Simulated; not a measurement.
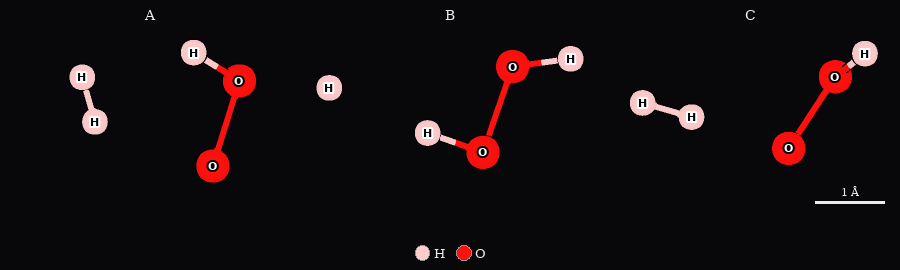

3 geometries from one relaxation of H3O2 (multiplicity 2), in shuffled order. The picture is a ball-and-stick view, seen at a tilt.

The run was meant to prepare an end point of a later path (reaction) calculation, from a guessed geometry; whether the relaxed structure still is that end point isn't judged here.

The calculation used UKS r2SCAN-D4/def2-SVP. (collinear spin; force threshold 0.03 eV/Å; at most 50 steps)

Order the frames from highest to lowest energy.

B, C, A. They are steps 0, 15, 34, at +22.7 kcal/mol, +2.79 kcal/mol relative to the last. An H atom moves most after the best rigid fit: 1.17 Å. By element the largest moves are H 1.17 Å, O 0.72 Å. Among the contacts that change: H–O 0.973 → 2.313 Å, H–H 1.919 → 0.763 Å, O–O 1.447 → 1.313 Å, H–O 0.972 → 0.988 Å. New bonds form: H–H (1.92 → 0.76 Å). Bonds break: H–O (0.97 → 2.31 Å). Among the angles between lasting bonds that change: O–O–H 100.3° → 105.0°. After 28 accepted moves (34 points after the start) the energy has fallen by 22.7 kcal/mol. The largest force component goes from 0.13 to 0.029 eV/Å. The line search rejected the trial steps at points 4, 9, 18, 20, 26, 31 of the run, counted from 0. The run took roughly 60 core-seconds on a shared host.
